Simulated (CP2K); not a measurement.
# The C K edge of fluorobenzene in the gas phase

The C K edge of one free molecule of fluorobenzene (C₆H₅F), computed by linear-response time-dependent DFT in CP2K (PBE with 45 % exact exchange, aug-cc-pVDZ basis) at a relaxed geometry; the core level is corrected by the GW2X method. Each line is drawn as a Gaussian of 0.4 eV full width. Dashed lines mark the ionisation thresholds.

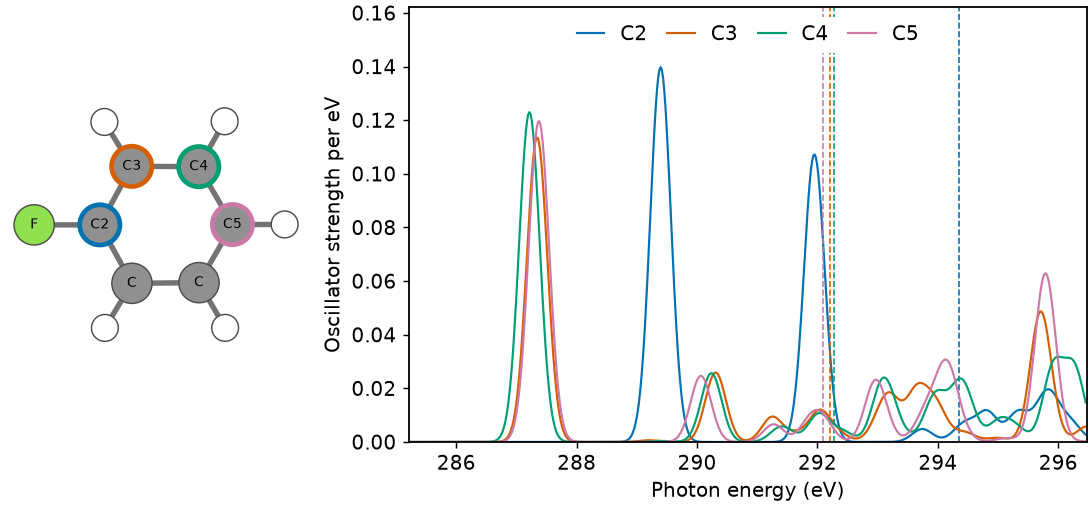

The first maxima lie at 287.2 eV for C4 (bonded to two C and H), 287.3 eV for C3 (bonded to two C and H), 287.4 eV for C5 (bonded to two C and H) and 289.4 eV for C2 (bonded to two C and F). The level of C2 is the deepest: its ionisation energy, 294.4 eV, exceeds that of C5 by 2.3 eV. C3 and C4 stand for several atoms each with the same bonds; the curves are for one atom. C 1s lines computed in this way lie anywhere from about right to 2.5 eV too high, depending on the molecule; vibrations are left out. Past the threshold the finite basis replaces the continuum by separate lines, which shouldn't be read one by one.

The run (CP2K, core-level spectrum, PBEh(45%), all-electron, C6H5F, 12 atoms, basis aug-cc-pVDZ) took 29 s on 4 threads of Arm Neoverse V1, shared host.
